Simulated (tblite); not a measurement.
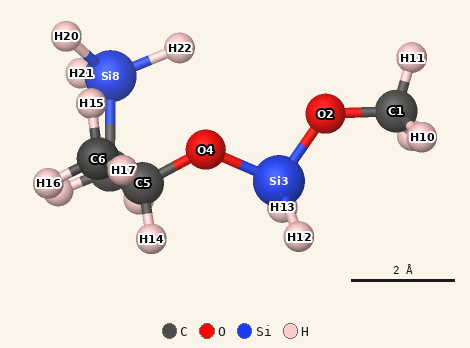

*The structure as given in the input (ball-and-stick view, seen at a tilt; atoms are numbered from 1 in the order of the input).*

Bond lengths as drawn: C–C 1.52 Å, C–H 1.09 to 1.10 Å, C–O 1.39 to 1.40 Å, C–Si 1.90 Å, H–Si 1.46 to 1.47 Å and O–Si 1.60 to 1.61 Å.

## Frequency calculation, with input and output: C4H14O2Si2

C4H14O2Si2, computed with GFN2-xTB harmonic vibrations, gas phase (tblite 0.8.0).

It belongs to a series of runs on one base structure; here: H on C replaced by CH3.

### Input file
```
{"job": {"kind": "ir", "xc": "GFN2-xTB", "basis": "xTB"}, "charge": 0, "multiplicity": 1}
C      3.683058     1.154192     0.206848
O      2.352802     0.826179     0.431474
Si     1.596873    -0.470079    -0.158694
O      0.164151    -0.279223     0.538563
C     -0.976298    -1.064306     0.317092
C     -1.742183    -1.176384     1.630330
C     -1.812430    -0.441786    -0.795734
Si    -2.094897     1.428081    -0.566684
H      3.929465     1.103533    -0.856508
H      4.345321     0.470264     0.744060
H      3.850109     2.170117     0.566362
H      2.233668    -1.729900     0.247698
H      1.548376    -0.435335    -1.626802
H     -0.657976    -2.073247     0.010293
H     -2.013915    -0.186013     1.982921
H     -2.642048    -1.770577     1.494007
H     -1.114456    -1.650540     2.380976
H     -1.284267    -0.596475    -1.738225
H     -2.758192    -0.978668    -0.872171
H     -2.926987     1.678991     0.615158
H     -2.849042     1.874646    -1.745731
H     -0.841541     2.165916    -0.483446
```

The first line tells a small driver script what to run in tblite; the rest is the geometry in Å.

Launch command:
```bash
OMP_NUM_THREADS=1 python <driver script> task.json out
```

### Output
```
mode    cm-1     km/mol
  1     -26.2      0.81
  2      20.1      1.29
  3      44.4      0.80
  4      76.7      0.40
  5      95.0      1.44
  6     110.7      4.16
  7     133.1      0.95
  8     176.7      2.43
  9     198.2      1.61
 10     231.9      4.49
 11     254.9      4.85
 12     355.7      6.01
 13     397.9      0.75
 14     486.8     17.76
 15     515.6     33.72
 16     581.5    227.05
 17     595.7      2.11
 18     627.5      0.05
 19     712.6      3.23
 20     769.5    123.36
 21     774.3     21.33
 22     787.4     81.51
 23     791.4    209.00
 24     805.7    338.24
 25     816.8    293.86
 26     833.0    139.13
 27     854.5    200.85
 28     938.8     11.80
 29    1012.8      3.97
 30    1059.2     30.14
 31    1097.8    262.56
 32    1140.9      1.32
 33    1147.0     64.46
 34    1167.9    258.75
 35    1185.9     92.95
 36    1207.6     14.56
 37    1252.5     42.09
 38    1339.2     16.62
 39    1346.3     15.76
 40    1396.6     14.54
 41    1424.3      0.19
 42    1468.5      0.55
 43    1479.4      1.77
 44    1486.0      4.37
 45    1493.7      4.19
 46    1496.0      1.78
 47    2167.9    399.74
 48    2220.4    404.78
 49    2230.9    197.42
 50    2234.1    217.09
 51    2326.8    245.71
 52    2840.3    101.06
 53    2941.2     45.35
 54    2957.8     53.47
 55    2972.8     57.16
 56    2988.8     35.21
 57    2990.1     22.38
 58    3037.4     37.79
 59    3038.7     22.74
 60    3057.2     20.64
```

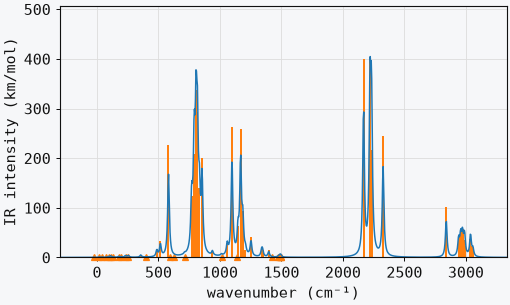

*Harmonic infrared spectrum, unscaled: sticks (degenerate modes added up, dark ones marked on the axis) with a Lorentzian envelope of 16 cm⁻¹ full width, scaled to the tallest stick; imaginary modes are drawn at negative wavenumbers.*

60 modes from 26i to 3057 cm⁻¹, 1 imaginary beyond 8i (26i cm⁻¹): not a clean minimum; so soft a mode can be a shallow saddle, an incomplete relaxation or noise of the force constants. The strongest line is at 2220 cm⁻¹ (405 km/mol).

### Results in brief

| quantity | value |
| --- | --- |
| outcome | converged |
| total energy | −745.6225 eV |
| zero-point energy | 106.0630 kcal/mol |
| hardware | 1 CPU thread, shared host |
| wall time | 1 s |
| peak memory | 0.18 GiB |

Hardware used: one thread of Arm Neoverse V1. The machine was shared with other jobs.
